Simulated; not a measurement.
**CH2AlN (charge +1): single-point calculation**

The run: single-point calculation of CH2AlN, charge +1, multiplicity 2. Method and program: B3LYP/def2-TZVPP, UKS.

The geometry was optimised with PBE0/def2-SVP.

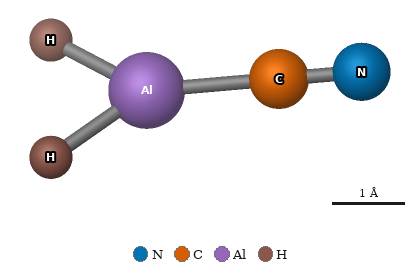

The structure (ball-and-stick view, seen at a tilt). Sticks mark near contacts.

**Input file**
```yaml
crystal:
  periodic: [false, false, false]
  atoms:
    - {symbol: "N", position_ang: [1.508754, -1.468623, 1.523577]}
    - {symbol: C, position_ang: [0.835237, -0.815369, 0.835344]}
    - {symbol: Al, position_ang: [-0.244558, 0.232108, -0.268376]}
    - {symbol: H, position_ang: [-1.594872, 0.205803, -1.251678]}
    - {symbol: H, position_ang: [-0.454661, 1.772381, -0.880267]}
basis:
  gaussian:
    orbitals: def2-TZVPP
total_charge: 1
magnetization:
  spin_polarized: true
  initial_magnetization: 1
hamiltonian:
  xc: {name: B3LYP}
```

Hardware: 1 thread of Arm Neoverse V2, 24 GiB of memory available, shared host.

Command:
```bash
dft run molecule.yaml --threads 1 --pin off --max-ram 3480MiB --events-out events.jsonl --progress --plain --runs-dir runs
```

**The program's output**
```
Functional definition: B3LYP
  name "B3LYP"
  parameter a0 = 0.2
  parameter ax = 0.72
  parameter ac = 0.81
  exchange = (1 - a0 - ax)*slater_x + ax*b88_x + a0*exact_x
  correlation = (1 - ac)*vwn_rpa_c + ac*lyp_c
746 factors; their error is unknown
mean field evaluation 1: about -9115.6925 eV, gradient 6.8e1 eV
mean field evaluation 2: about -8796.1368 eV, gradient 1.7e2 eV
mean field evaluation 4: about -9146.0787 eV, gradient 7.6e0 eV
mean field evaluation 8: about -9146.4055 eV, gradient 1.2e-1 eV
mean field evaluation 16: about -9146.4186 eV, gradient 2.3e-3 eV
mean field -9146.41861272 eV, -336.1246843523 hartree, gradient 8.4e-5 eV, S^2 0.761306; 0 other end points of the search recorded, 0 dependent functions left out
reference -9146.41885230 eV, -336.1246931568 hartree; 14, 13 occupied and 118, 119 virtual orbitals, 746 factors
Total energy: -9146.41885230 eV, -336.1246931568 hartree
```

**Key numbers**

- outcome: converged
- total energy: −336.124693 hartree
- basis functions: 132
- ⟨S²⟩: 0.761
- SCF solution under orbital rotations: stable
- wall time: 3.9 s
- peak memory: 0.22 GiB
